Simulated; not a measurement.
# Run report: AlH₃Cl, molecular dynamics (part 1 of 3)

AlH₃Cl, multiplicity 2, computed with UKS B3LYP/def2-SVPD.

It belongs to a series of runs on one base structure; here: dynamics from the highest image of the converged band. Figures and captions count atoms from 1; the log counts them from 0 in places.

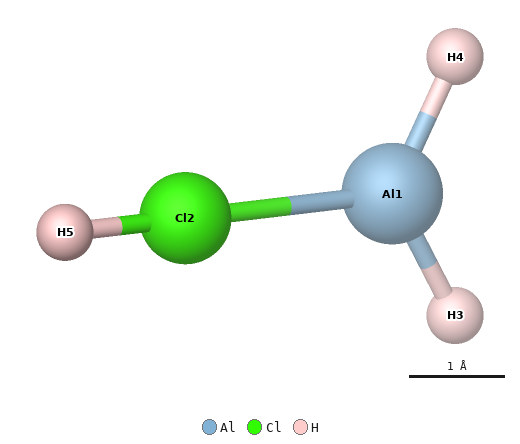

The structure as given in the input (ball-and-stick view, seen at an oblique angle; atoms are numbered from 1 in the order of the input). Sticks mark near contacts. Bond lengths as drawn: Al–Cl 2.54 Å, Al–H 1.59 Å and Cl–H 1.47 Å.

The input
```yaml
crystal:
  periodic: [false, false, false]
  atoms:
    - { symbol: Al, position_ang: [-2.4e-05, 0.002637, 0.011677] }
    - { symbol: Cl, position_ang: [7.2e-05, 0.003008, 2.553752] }
    - { symbol: H, position_ang: [1.38987, -0.001474, -0.761996] }
    - { symbol: H, position_ang: [-1.390003, -0.00147, -0.761841] }
    - { symbol: H, position_ang: [8.5e-05, -0.002701, 4.028408] }
magnetization:
  spin_polarized: true
  initial_magnetization: 1
basis:
  gaussian: { orbitals: def2-SVPD }
hamiltonian:
  xc: b3lyp
md:
  timestep: 0.5
  n_steps: 200
  ensemble: nve
  temperature: 100.0
  initial_velocities: maxwell_boltzmann
  seed: 4189
```

Launch command:
```bash
dft run input.yaml --threads 2 --pin off --max-ram 3072MiB --backend cpu --events-out ev --progress --plain --runs-dir out
```

The program's output
```
Engine: dft, aarch64-unknown-linux-gnu
Functional definition: B3LYP
  parameter a0 = 0.2
  parameter ax = 0.72
  parameter ac = 0.81
  exchange = (1 - a0 - ax)*slater_x + ax*b88_x + a0*exact_x
  correlation = (1 - ac)*vwn_rpa_c + ac*lyp_c
740 factors; integrals over basis functions are off by at most 5.1e-4 eV
mean field evaluation 1: about -19160.8584 eV, gradient 9.8e0 eV
mean field evaluation 2: about -19161.2661 eV, gradient 7.6e0 eV
mean field evaluation 4: about -19161.5940 eV, gradient 4.2e-1 eV
mean field evaluation 8: about -19161.5994 eV, gradient 1.0e-2 eV
mean field evaluation 16: about -19160.6132 eV, gradient 4.6e0 eV
mean field -19161.59941502 eV, -704.1757903034 hartree, gradient 3.9e-5 eV, S^2 0.758181; 2 other end points of the search recorded, 0 dependent functions left out
the calculation of the forces begins
reference -19161.59969047 eV, -704.1758004260 hartree; 17, 16 occupied and 58, 59 virtual orbitals, 740 factors
md step     0: t =     0.00 fs  T =   100.0 K  F+E_penalty+E_count = -19161.59941502 eV  E_kin = 0.038778 eV  conserved = -19161.56063702 eV  (35 SCF iters)
these checks for a lower state are left out or cut short: starts, cluster_reference, orbital_swaps, neighbouring_geometries, increment
740 factors; integrals over basis functions are off by at most 5.4e-4 eV
mean field -19161.59929789 eV, -704.1757859991 hartree, gradient 4.4e-5 eV, S^2 0.758421; 0 other end points of the search recorded, 0 dependent functions left out
the calculation of the forces begins
reference -19161.59957335 eV, -704.1757961218 hartree; 17, 16 occupied and 58, 59 virtual orbitals, 740 factors
md step     1: t =     0.50 fs  T =    99.7 K  F+E_penalty+E_count = -19161.59929789 eV  E_kin = 0.038665 eV  conserved = -19161.56063326 eV  (29 SCF iters)
[... from here on the SCF iterations and repeated set-up lines of each step are left out, up to the last step ...]
md step     2: t =     1.00 fs  T =    99.0 K  F+E_penalty+E_count = -19161.59902274 eV  E_kin = 0.038393 eV  conserved = -19161.56062950 eV  (28 SCF iters)
md step     3: t =     1.50 fs  T =    98.0 K  F+E_penalty+E_count = -19161.59863672 eV  E_kin = 0.038011 eV  conserved = -19161.56062592 eV  (29 SCF iters)
md step     4: t =     2.00 fs  T =    96.9 K  F+E_penalty+E_count = -19161.59818564 eV  E_kin = 0.037563 eV  conserved = -19161.56062262 eV  (29 SCF iters)
md step     5: t =     2.50 fs  T =    95.7 K  F+E_penalty+E_count = -19161.59771230 eV  E_kin = 0.037093 eV  conserved = -19161.56061947 eV  (28 SCF iters)
md step     6: t =     3.00 fs  T =    94.5 K  F+E_penalty+E_count = -19161.59725642 eV  E_kin = 0.036640 eV  conserved = -19161.56061678 eV  (29 SCF iters)
md step     7: t =     3.50 fs  T =    93.5 K  F+E_penalty+E_count = -19161.59685363 eV  E_kin = 0.036239 eV  conserved = -19161.56061433 eV  (29 SCF iters)
md step     8: t =     4.00 fs  T =    92.6 K  F+E_penalty+E_count = -19161.59653666 eV  E_kin = 0.035925 eV  conserved = -19161.56061214 eV  (28 SCF iters)
md step     9: t =     4.50 fs  T =    92.1 K  F+E_penalty+E_count = -19161.59633550 eV  E_kin = 0.035725 eV  conserved = -19161.56061012 eV  (28 SCF iters)
md step    10: t =     5.00 fs  T =    92.0 K  F+E_penalty+E_count = -19161.59627838 eV  E_kin = 0.035670 eV  conserved = -19161.56060822 eV  (29 SCF iters)
md step    11: t =     5.50 fs  T =    92.3 K  F+E_penalty+E_count = -19161.59639247 eV  E_kin = 0.035786 eV  conserved = -19161.56060637 eV  (29 SCF iters)
md step    12: t =     6.00 fs  T =    93.1 K  F+E_penalty+E_count = -19161.59670469 eV  E_kin = 0.036100 eV  conserved = -19161.56060452 eV  (28 SCF iters)
md step    13: t =     6.50 fs  T =    94.5 K  F+E_penalty+E_count = -19161.59724252 eV  E_kin = 0.036640 eV  conserved = -19161.56060263 eV  (28 SCF iters)
md step    14: t =     7.00 fs  T =    96.5 K  F+E_penalty+E_count = -19161.59803470 eV  E_kin = 0.037434 eV  conserved = -19161.56060064 eV  (28 SCF iters)
md step    15: t =     7.50 fs  T =    99.3 K  F+E_penalty+E_count = -19161.59911197 eV  E_kin = 0.038513 eV  conserved = -19161.56059852 eV  (28 SCF iters)
md step    16: t =     8.00 fs  T =   102.9 K  F+E_penalty+E_count = -19161.60050768 eV  E_kin = 0.039911 eV  conserved = -19161.56059619 eV  (29 SCF iters)
md step    17: t =     8.50 fs  T =   107.4 K  F+E_penalty+E_count = -19161.60225855 eV  E_kin = 0.041665 eV  conserved = -19161.56059358 eV  (28 SCF iters)
md step    18: t =     9.00 fs  T =   113.0 K  F+E_penalty+E_count = -19161.60440539 eV  E_kin = 0.043815 eV  conserved = -19161.56059073 eV  (28 SCF iters)
md step    19: t =     9.50 fs  T =   119.7 K  F+E_penalty+E_count = -19161.60699361 eV  E_kin = 0.046406 eV  conserved = -19161.56058762 eV  (28 SCF iters)
md step    20: t =    10.00 fs  T =   127.6 K  F+E_penalty+E_count = -19161.61007386 eV  E_kin = 0.049490 eV  conserved = -19161.56058417 eV  (27 SCF iters)
md step    21: t =    10.50 fs  T =   137.0 K  F+E_penalty+E_count = -19161.61370266 eV  E_kin = 0.053122 eV  conserved = -19161.56058035 eV  (27 SCF iters)
md step    22: t =    11.00 fs  T =   147.9 K  F+E_penalty+E_count = -19161.61794281 eV  E_kin = 0.057367 eV  conserved = -19161.56057600 eV  (28 SCF iters)
md step    23: t =    11.50 fs  T =   160.6 K  F+E_penalty+E_count = -19161.62286427 eV  E_kin = 0.062293 eV  conserved = -19161.56057143 eV  (28 SCF iters)
md step    24: t =    12.00 fs  T =   175.3 K  F+E_penalty+E_count = -19161.62854348 eV  E_kin = 0.067977 eV  conserved = -19161.56056651 eV  (28 SCF iters)
md step    25: t =    12.50 fs  T =   192.1 K  F+E_penalty+E_count = -19161.63506386 eV  E_kin = 0.074503 eV  conserved = -19161.56056127 eV  (28 SCF iters)
md step    26: t =    13.00 fs  T =   211.4 K  F+E_penalty+E_count = -19161.64251522 eV  E_kin = 0.081959 eV  conserved = -19161.56055580 eV  (27 SCF iters)
md step    27: t =    13.50 fs  T =   233.2 K  F+E_penalty+E_count = -19161.65099272 eV  E_kin = 0.090443 eV  conserved = -19161.56055021 eV  (27 SCF iters)
md step    28: t =    14.00 fs  T =   258.0 K  F+E_penalty+E_count = -19161.66059534 eV  E_kin = 0.100051 eV  conserved = -19161.56054470 eV  (27 SCF iters)
md step    29: t =    14.50 fs  T =   285.9 K  F+E_penalty+E_count = -19161.67142354 eV  E_kin = 0.110884 eV  conserved = -19161.56053947 eV  (27 SCF iters)
md step    30: t =    15.00 fs  T =   317.3 K  F+E_penalty+E_count = -19161.68357616 eV  E_kin = 0.123041 eV  conserved = -19161.56053481 eV  (28 SCF iters)
md step    31: t =    15.50 fs  T =   352.3 K  F+E_penalty+E_count = -19161.69714663 eV  E_kin = 0.136616 eV  conserved = -19161.56053106 eV  (27 SCF iters)
md step    32: t =    16.00 fs  T =   391.2 K  F+E_penalty+E_count = -19161.71221825 eV  E_kin = 0.151690 eV  conserved = -19161.56052849 eV  (28 SCF iters)
md step    33: t =    16.50 fs  T =   434.1 K  F+E_penalty+E_count = -19161.72885945 eV  E_kin = 0.168332 eV  conserved = -19161.56052747 eV  (27 SCF iters)
md step    34: t =    17.00 fs  T =   481.2 K  F+E_penalty+E_count = -19161.74711843 eV  E_kin = 0.186590 eV  conserved = -19161.56052834 eV  (28 SCF iters)
md step    35: t =    17.50 fs  T =   532.5 K  F+E_penalty+E_count = -19161.76701812 eV  E_kin = 0.206487 eV  conserved = -19161.56053130 eV  (27 SCF iters)
md step    36: t =    18.00 fs  T =   588.0 K  F+E_penalty+E_count = -19161.78855197 eV  E_kin = 0.228015 eV  conserved = -19161.56053665 eV  (28 SCF iters)
md step    37: t =    18.50 fs  T =   647.6 K  F+E_penalty+E_count = -19161.81168033 eV  E_kin = 0.251136 eV  conserved = -19161.56054438 eV  (27 SCF iters)
md step    38: t =    19.00 fs  T =   711.2 K  F+E_penalty+E_count = -19161.83632910 eV  E_kin = 0.275775 eV  conserved = -19161.56055432 eV  (27 SCF iters)
md step    39: t =    19.50 fs  T =   778.3 K  F+E_penalty+E_count = -19161.86239071 eV  E_kin = 0.301824 eV  conserved = -19161.56056632 eV  (28 SCF iters)
md step    40: t =    20.00 fs  T =   848.8 K  F+E_penalty+E_count = -19161.88972662 eV  E_kin = 0.329147 eV  conserved = -19161.56057984 eV  (28 SCF iters)
md step    41: t =    20.50 fs  T =   922.1 K  F+E_penalty+E_count = -19161.91817263 eV  E_kin = 0.357578 eV  conserved = -19161.56059437 eV  (28 SCF iters)
md step    42: t =    21.00 fs  T =   997.8 K  F+E_penalty+E_count = -19161.94754482 eV  E_kin = 0.386935 eV  conserved = -19161.56060958 eV  (27 SCF iters)
md step    43: t =    21.50 fs  T =  1075.4 K  F+E_penalty+E_count = -19161.97764566 eV  E_kin = 0.417021 eV  conserved = -19161.56062491 eV  (27 SCF iters)
md step    44: t =    22.00 fs  T =  1154.3 K  F+E_penalty+E_count = -19162.00827089 eV  E_kin = 0.447631 eV  conserved = -19161.56063987 eV  (28 SCF iters)
md step    45: t =    22.50 fs  T =  1234.1 K  F+E_penalty+E_count = -19162.03921560 eV  E_kin = 0.478561 eV  conserved = -19161.56065433 eV  (29 SCF iters)
md step    46: t =    23.00 fs  T =  1314.2 K  F+E_penalty+E_count = -19162.07027811 eV  E_kin = 0.509610 eV  conserved = -19161.56066807 eV  (28 SCF iters)
md step    47: t =    23.50 fs  T =  1394.0 K  F+E_penalty+E_count = -19162.10126328 eV  E_kin = 0.540582 eV  conserved = -19161.56068090 eV  (27 SCF iters)
md step    48: t =    24.00 fs  T =  1473.2 K  F+E_penalty+E_count = -19162.13198481 eV  E_kin = 0.571292 eV  conserved = -19161.56069274 eV  (28 SCF iters)
md step    49: t =    24.50 fs  T =  1551.3 K  F+E_penalty+E_count = -19162.16226613 eV  E_kin = 0.601562 eV  conserved = -19161.56070399 eV  (27 SCF iters)
md step    50: t =    25.00 fs  T =  1627.8 K  F+E_penalty+E_count = -19162.19193818 eV  E_kin = 0.631223 eV  conserved = -19161.56071485 eV  (27 SCF iters)
md step    51: t =    25.50 fs  T =  1702.3 K  F+E_penalty+E_count = -19162.22083685 eV  E_kin = 0.660111 eV  conserved = -19161.56072546 eV  (27 SCF iters)
md step    52: t =    26.00 fs  T =  1774.4 K  F+E_penalty+E_count = -19162.24880129 eV  E_kin = 0.688065 eV  conserved = -19161.56073582 eV  (27 SCF iters)
md step    53: t =    26.50 fs  T =  1843.6 K  F+E_penalty+E_count = -19162.27567407 eV  E_kin = 0.714928 eV  conserved = -19161.56074592 eV  (26 SCF iters)
md step    54: t =    27.00 fs  T =  1909.7 K  F+E_penalty+E_count = -19162.30130096 eV  E_kin = 0.740545 eV  conserved = -19161.56075602 eV  (26 SCF iters)
md step    55: t =    27.50 fs  T =  1972.2 K  F+E_penalty+E_count = -19162.32552896 eV  E_kin = 0.764763 eV  conserved = -19161.56076621 eV  (26 SCF iters)
md step    56: t =    28.00 fs  T =  2030.6 K  F+E_penalty+E_count = -19162.34820501 eV  E_kin = 0.787428 eV  conserved = -19161.56077660 eV  (27 SCF iters)
md step    57: t =    28.50 fs  T =  2084.7 K  F+E_penalty+E_count = -19162.36917497 eV  E_kin = 0.808388 eV  conserved = -19161.56078712 eV  (27 SCF iters)
md step    58: t =    29.00 fs  T =  2133.9 K  F+E_penalty+E_count = -19162.38828430 eV  E_kin = 0.827487 eV  conserved = -19161.56079758 eV  (27 SCF iters)
md step    59: t =    29.50 fs  T =  2178.0 K  F+E_penalty+E_count = -19162.40537985 eV  E_kin = 0.844572 eV  conserved = -19161.56080815 eV  (26 SCF iters)
md step    60: t =    30.00 fs  T =  2216.4 K  F+E_penalty+E_count = -19162.42030982 eV  E_kin = 0.859491 eV  conserved = -19161.56081881 eV  (27 SCF iters)
md step    61: t =    30.50 fs  T =  2248.9 K  F+E_penalty+E_count = -19162.43292363 eV  E_kin = 0.872094 eV  conserved = -19161.56082968 eV  (27 SCF iters)
md step    62: t =    31.00 fs  T =  2275.1 K  F+E_penalty+E_count = -19162.44307136 eV  E_kin = 0.882231 eV  conserved = -19161.56084079 eV  (27 SCF iters)
md step    63: t =    31.50 fs  T =  2294.5 K  F+E_penalty+E_count = -19162.45060496 eV  E_kin = 0.889754 eV  conserved = -19161.56085145 eV  (27 SCF iters)
md step    64: t =    32.00 fs  T =  2306.8 K  F+E_penalty+E_count = -19162.45538364 eV  E_kin = 0.894522 eV  conserved = -19161.56086186 eV  (26 SCF iters)
md step    65: t =    32.50 fs  T =  2311.6 K  F+E_penalty+E_count = -19162.45727526 eV  E_kin = 0.896403 eV  conserved = -19161.56087183 eV  (27 SCF iters)
md step    66: t =    33.00 fs  T =  2308.7 K  F+E_penalty+E_count = -19162.45615904 eV  E_kin = 0.895278 eV  conserved = -19161.56088118 eV  (26 SCF iters)
md step    67: t =    33.50 fs  T =  2297.8 K  F+E_penalty+E_count = -19162.45192877 eV  E_kin = 0.891039 eV  conserved = -19161.56088960 eV  (27 SCF iters)
md step    68: t =    34.00 fs  T =  2278.6 K  F+E_penalty+E_count = -19162.44449833 eV  E_kin = 0.883602 eV  conserved = -19161.56089637 eV  (26 SCF iters)
md step    69: t =    34.50 fs  T =  2251.0 K  F+E_penalty+E_count = -19162.43381098 eV  E_kin = 0.872910 eV  conserved = -19161.56090062 eV  (27 SCF iters)
md step    70: t =    35.00 fs  T =  2215.0 K  F+E_penalty+E_count = -19162.41984828 eV  E_kin = 0.858946 eV  conserved = -19161.56090236 eV  (27 SCF iters)
md step    71: t =    35.50 fs  T =  2170.6 K  F+E_penalty+E_count = -19162.40263378 eV  E_kin = 0.841732 eV  conserved = -19161.56090155 eV  (25 SCF iters)
md step    72: t =    36.00 fs  T =  2118.1 K  F+E_penalty+E_count = -19162.38223589 eV  E_kin = 0.821338 eV  conserved = -19161.56089777 eV  (25 SCF iters)
md step    73: t =    36.50 fs  T =  2057.6 K  F+E_penalty+E_count = -19162.35877222 eV  E_kin = 0.797882 eV  conserved = -19161.56089052 eV  (26 SCF iters)
md step    74: t =    37.00 fs  T =  1989.6 K  F+E_penalty+E_count = -19162.33241607 eV  E_kin = 0.771537 eV  conserved = -19161.56087914 eV  (26 SCF iters)
md step    75: t =    37.50 fs  T =  1914.9 K  F+E_penalty+E_count = -19162.30340498 eV  E_kin = 0.742542 eV  conserved = -19161.56086303 eV  (26 SCF iters)
md step    76: t =    38.00 fs  T =  1834.0 K  F+E_penalty+E_count = -19162.27204672 eV  E_kin = 0.711204 eV  conserved = -19161.56084225 eV  (26 SCF iters)
md step    77: t =    38.50 fs  T =  1748.2 K  F+E_penalty+E_count = -19162.23871948 eV  E_kin = 0.677902 eV  conserved = -19161.56081706 eV  (26 SCF iters)
md step    78: t =    39.00 fs  T =  1658.4 K  F+E_penalty+E_count = -19162.20386869 eV  E_kin = 0.643081 eV  conserved = -19161.56078776 eV  (26 SCF iters)
md step    79: t =    39.50 fs  T =  1566.0 K  F+E_penalty+E_count = -19162.16800136 eV  E_kin = 0.607247 eV  conserved = -19161.56075478 eV  (29 SCF iters)
md step    80: t =    40.00 fs  T =  1472.4 K  F+E_penalty+E_count = -19162.13167833 eV  E_kin = 0.570959 eV  conserved = -19161.56071886 eV  (29 SCF iters)
md step    81: t =    40.50 fs  T =  1379.2 K  F+E_penalty+E_count = -19162.09550500 eV  E_kin = 0.534825 eV  conserved = -19161.56068030 eV  (29 SCF iters)
md step    82: t =    41.00 fs  T =  1288.1 K  F+E_penalty+E_count = -19162.06012302 eV  E_kin = 0.499483 eV  conserved = -19161.56063988 eV  (23 SCF iters)
md step    83: t =    41.50 fs  T =  1200.7 K  F+E_penalty+E_count = -19162.02619685 eV  E_kin = 0.465598 eV  conserved = -19161.56059888 eV  (23 SCF iters)
md step    84: t =    42.00 fs  T =  1118.8 K  F+E_penalty+E_count = -19161.99439517 eV  E_kin = 0.433837 eV  conserved = -19161.56055860 eV  (23 SCF iters)
md step    85: t =    42.50 fs  T =  1044.0 K  F+E_penalty+E_count = -19161.96537065 eV  E_kin = 0.404850 eV  conserved = -19161.56052042 eV  (23 SCF iters)
md step    86: t =    43.00 fs  T =   978.0 K  F+E_penalty+E_count = -19161.93973864 eV  E_kin = 0.379253 eV  conserved = -19161.56048576 eV  (22 SCF iters)
md step    87: t =    43.50 fs  T =   922.2 K  F+E_penalty+E_count = -19161.91805580 eV  E_kin = 0.357600 eV  conserved = -19161.56045596 eV  (23 SCF iters)
md step    88: t =    44.00 fs  T =   877.7 K  F+E_penalty+E_count = -19161.90079978 eV  E_kin = 0.340368 eV  conserved = -19161.56043218 eV  (23 SCF iters)
md step    89: t =    44.50 fs  T =   845.7 K  F+E_penalty+E_count = -19161.88835176 eV  E_kin = 0.327937 eV  conserved = -19161.56041522 eV  (26 SCF iters)
md step    90: t =    45.00 fs  T =   826.7 K  F+E_penalty+E_count = -19161.88098375 eV  E_kin = 0.320578 eV  conserved = -19161.56040558 eV  (22 SCF iters)
md step    91: t =    45.50 fs  T =   821.2 K  F+E_penalty+E_count = -19161.87884987 eV  E_kin = 0.318446 eV  conserved = -19161.56040361 eV  (20 SCF iters)
md step    92: t =    46.00 fs  T =   829.3 K  F+E_penalty+E_count = -19161.88198092 eV  E_kin = 0.321571 eV  conserved = -19161.56040952 eV  (22 SCF iters)
md step    93: t =    46.50 fs  T =   850.6 K  F+E_penalty+E_count = -19161.89028258 eV  E_kin = 0.329860 eV  conserved = -19161.56042297 eV  (23 SCF iters)
md step    94: t =    47.00 fs  T =   884.8 K  F+E_penalty+E_count = -19161.90353949 eV  E_kin = 0.343096 eV  conserved = -19161.56044342 eV  (23 SCF iters)
md step    95: t =    47.50 fs  T =   930.8 K  F+E_penalty+E_count = -19161.92142388 eV  E_kin = 0.360954 eV  conserved = -19161.56047006 eV  (23 SCF iters)
md step    96: t =    48.00 fs  T =   987.7 K  F+E_penalty+E_count = -19161.94350815 eV  E_kin = 0.383006 eV  conserved = -19161.56050184 eV  (23 SCF iters)
md step    97: t =    48.50 fs  T =  1054.1 K  F+E_penalty+E_count = -19161.96928100 eV  E_kin = 0.408743 eV  conserved = -19161.56053755 eV  (23 SCF iters)
md step    98: t =    49.00 fs  T =  1128.4 K  F+E_penalty+E_count = -19161.99816617 eV  E_kin = 0.437590 eV  conserved = -19161.56057586 eV  (23 SCF iters)
md step    99: t =    49.50 fs  T =  1209.3 K  F+E_penalty+E_count = -19162.02954274 eV  E_kin = 0.468927 eV  conserved = -19161.56061542 eV  (23 SCF iters)
md step   100: t =    50.00 fs  T =  1294.8 K  F+E_penalty+E_count = -19162.06276578 eV  E_kin = 0.502111 eV  conserved = -19161.56065496 eV  (23 SCF iters)
md step   101: t =    50.50 fs  T =  1383.5 K  F+E_penalty+E_count = -19162.09718622 eV  E_kin = 0.536493 eV  conserved = -19161.56069334 eV  (22 SCF iters)
md step   102: t =    51.00 fs  T =  1473.6 K  F+E_penalty+E_count = -19162.13216923 eV  E_kin = 0.571440 eV  conserved = -19161.56072939 eV  (22 SCF iters)
md step   103: t =    51.50 fs  T =  1563.6 K  F+E_penalty+E_count = -19162.16711089 eV  E_kin = 0.606348 eV  conserved = -19161.56076251 eV  (22 SCF iters)
md step   104: t =    52.00 fs  T =  1652.1 K  F+E_penalty+E_count = -19162.20145051 eV  E_kin = 0.640659 eV  conserved = -19161.56079184 eV  (26 SCF iters)
md step   105: t =    52.50 fs  T =  1737.7 K  F+E_penalty+E_count = -19162.23468152 eV  E_kin = 0.673865 eV  conserved = -19161.56081700 eV  (25 SCF iters)
md step   106: t =    53.00 fs  T =  1819.4 K  F+E_penalty+E_count = -19162.26635830 eV  E_kin = 0.705520 eV  conserved = -19161.56083794 eV  (26 SCF iters)
md step   107: t =    53.50 fs  T =  1896.0 K  F+E_penalty+E_count = -19162.29609983 eV  E_kin = 0.735245 eV  conserved = -19161.56085448 eV  (26 SCF iters)
```

The B3LYP/def2-SVPD dynamics run behind this (5 atoms in its input) took 5.2 min (wall time) on 2 threads of Arm Neoverse V1, with a peak memory of 0.18 GiB. The host was shared with other jobs. The program was a development build.
